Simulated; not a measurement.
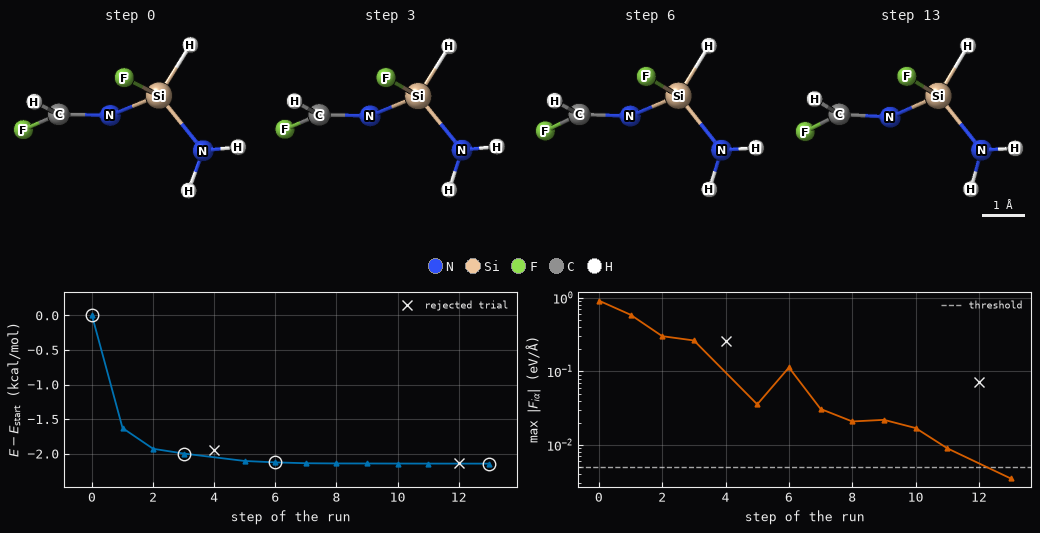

Frames of a relaxation of CH4F2N2Si, marked on the history of the run. A ball-and-stick model, seen at a tilt.

The start comes from PBE-D4/def2-SVP.

All numbers below come from an electronic-structure code, RKS PBE0-D4/def2-TZVP.

Input file:
```yaml
crystal:
  periodic: [false, false, false]
  atoms:
    - {symbol: N, position_ang: [-0.220465, -1.838409, -0.545218]}
    - {symbol: Si, position_ang: [0.557928, -0.312781, -0.549982]}
    - {symbol: F, position_ang: [1.767150, -0.171986, 0.569038]}
    - {symbol: N, position_ang: [-0.656720, 0.887605, -0.171646]}
    - {symbol: C, position_ang: [-0.571592, 1.710494, 0.771705]}
    - {symbol: F, position_ang: [-1.536842, 2.619238, 1.000377]}
    - {symbol: H, position_ang: [0.261322, -2.682727, -0.858939]}
    - {symbol: H, position_ang: [-0.953825, -2.046277, 0.134818]}
    - {symbol: H, position_ang: [1.195697, -0.051191, -1.871807]}
    - {symbol: H, position_ang: [0.240447, 1.834934, 1.524653]}
basis:
  gaussian: {orbitals: def2-TZVP}
hamiltonian: {xc: pbe0, dispersion: d4}
relax: {f_tol: 0.005, max_steps: 150}
```

Command:
```bash
dft run in.yaml --threads 4 --pin off --events-out ev --progress --plain --max-ram 10444MiB
```

Question: What happens along the run?

Answer: Over 11 accepted moves (13 points after the start) the energy falls by 2.14 kcal/mol. The largest force component goes from 0.92 to 0.0035 eV/Å. The line search rejected the trial steps at points 4, 12 of the run, counted from 0. The atom that moves furthest after the best rigid fit is H8 (0.19 Å). Largest moves by element: H 0.19 Å, N 0.07 Å, F 0.07 Å, C 0.03 Å, Si 0.02 Å. Some distances before and after: Si2–F3 1.654 → 1.606 Å, Si2–N4 1.749 → 1.722 Å, N1–Si2 1.713 → 1.686 Å, C5–H10 1.114 → 1.094 Å. Among the angles between lasting bonds that change: Si2–N1–H7 121.4° → 123.7°. The run took 27 s on 4 threads of Intel Xeon 6975P-C (shared host). From step 0 to 3: H atoms move most (0.05 Å), energy −2.00 kcal/mol. From step 3 to 6: H8 moves most (0.08 Å), energy −0.13 kcal/mol. From step 6 to 13: H8 moves most (0.07 Å), energy −0.02 kcal/mol.
